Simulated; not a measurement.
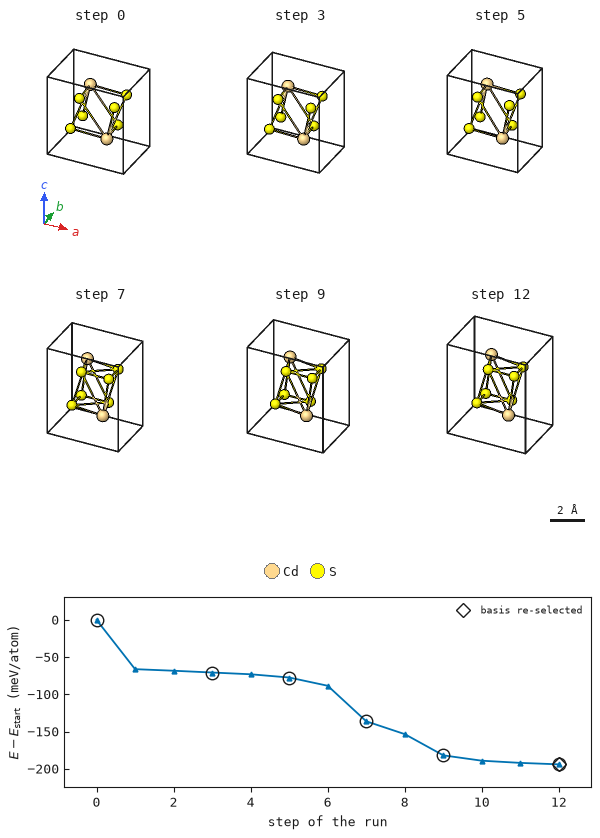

Frames of a relaxation of solid CdS$_{3}$ (a generated structure, set up in P6_3/mmc) (coarse preliminary run), marked on the history of the run. The picture is a ball-and-stick view of the cell of the calculation, seen slightly off an axis.

The calculation used DFT PBE, scalar-relativistic, plane waves, PAW. (plane-wave cutoff 420 eV; k-point mesh 3 × 3 × 4; occupations gaussian; smearing width 0.1 eV; no spin polarisation; cell and atoms relaxed; force threshold 0.04 eV/Å; at most 70 steps)

**What happens along the run?**

The energy falls by 194 meV per atom in 11 accepted moves (12 points after the start). Largest force component: 0.42 eV/Å at the start, 0.008 eV/Å at the end. The pressure goes from −6.79 to 0.15 GPa. At 1 point the geometry stayed and the basis and grid were re-selected for the new cell (energy shift of 2.0 meV per atom at most each time). The largest moves relative to the cell, 0.49 Å, are those of S atoms. Cd stays in place. The drawn cell changes as follows: a = b 6.408 → 6.586 Å (+2.8 %), c 4.830 → 5.539 Å (+14.7 %); the volume changes by +21.2 %. Near-neighbour distances that change, for instance: S–S 2.951 → 2.188 Å, Cd–S 3.207 → 3.354 Å, Cd–S 2.955 → 3.044 Å. Bond angles that change, for instance: S–Cd–S 109.6° → 131.0°, Cd–S–Cd 109.6° → 131.0°, S–Cd–S 146.5° → 156.0°. The space group stays P6_3/mmc (No. 194). Energy changes below include the shifts from bases selected anew. From step 0 to 3: volume −12.2 %, energy −70.7 meV per atom. From step 3 to 5: volume −0.4 %, energy −6.7 meV per atom. From step 5 to 7: S atoms move most (0.23 Å), volume +8.9 %, energy −58.8 meV per atom. From step 7 to 9: S atoms move most (0.15 Å), volume +15.5 %, energy −45.7 meV per atom. From step 9 to 12: S atoms move most (0.05 Å), volume +10.1 %, energy −12.1 meV per atom.

```csv
step,"E − E(0), meV/atom","largest force component, eV/Å","pressure, GPa","volume, Å³/atom",note
0,0.00,0.4235,-6.79,21.466,
1,-66.21,0.0634,1.05,18.642,
2,-68.31,0.0322,-0.30,18.903,
3,-70.71,0.0870,-0.59,18.849,
4,-73.06,0.2301,0.70,18.477,
5,-77.43,0.1762,-0.06,18.777,
6,-88.50,0.2409,0.02,19.283,
7,-136.21,0.1439,2.62,20.444,
8,-153.47,0.6472,4.68,21.766,
9,-181.95,0.1366,1.78,23.612,
10,-189.15,0.0530,0.22,25.381,
11,-192.07,0.0109,0.02,26.007,
12,-194.04,0.0080,0.15,26.007,"same geometry, new basis"
```

The PBE cell relaxation behind this (8 atoms in its input) took 2 min of wall time on one thread of Arm Neoverse N1, with a peak memory of 0.44 GiB. Launch command: `dft run input.yaml --threads 1 --pin off --max-ram 2560MiB --backend cpu --events-out ev --progress --plain --runs-dir out`. The host was shared, so the time is rough. The program was a development build.
